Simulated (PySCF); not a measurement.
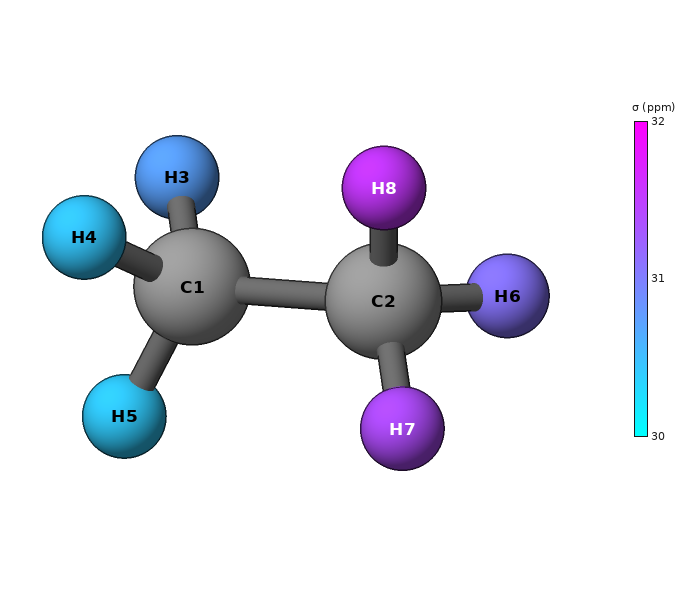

Atoms are coloured by their isotropic NMR shieldings (H only, the others grey). Geometry: a frame of a GFN2-xTB molecular-dynamics simulation, not a minimum. Properties computed with GIAO PBE0/pcSseg-1 NMR shielding, non-relativistic, gas phase (PySCF 2.14.0).

List the isotropic NMR shieldings of the H atoms.

| atom | σ (ppm) |
| --- | --- |
| H3 | 30.73 |
| H4 | 30.42 |
| H5 | 30.40 |
| H6 | 31.07 |
| H7 | 31.39 |
| H8 | 31.56 |

Timing: the PBE0/pcSseg-1 NMR shielding run behind this (8 atoms in its input) took 5.2 s on one thread (processor not recorded).
